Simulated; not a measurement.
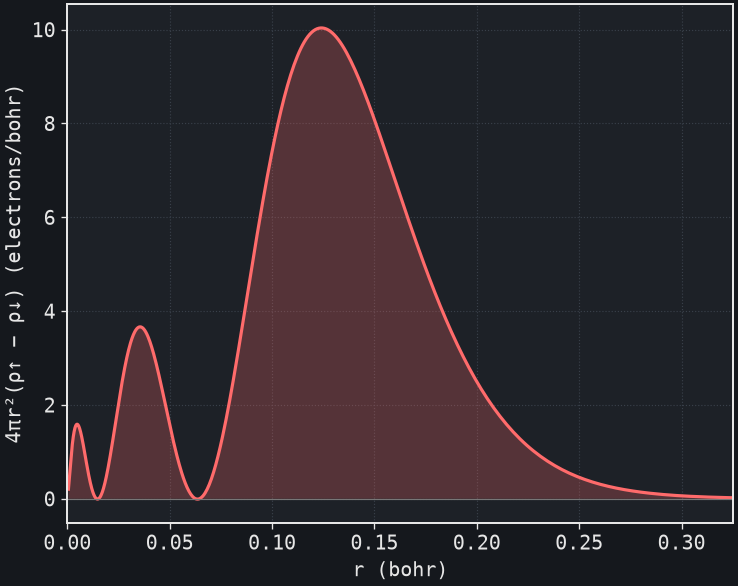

System: Am⁸⁴⁺ (Z = 95, 11 electrons), configuration [Ne] 3s1 (high spin). All numbers are computed, not measured: scalar-relativistic Kohn-Sham, LDA (Slater exchange, VWN5 correlation), spin-polarised, spherical densities, finite nucleus (the in-house radial solver).

The plot shows the radial spin density.

Question: Describe it and give its main numbers.

Answer: The curve integrates to 1 unpaired electron, held by 3s (+1). Its largest value, 10.0 electrons/bohr, lies near r = 0.12 bohr. Regions of the opposite sign are negligible.

The run behind this needed 0.08 s of wall time on one thread (processor not recorded).
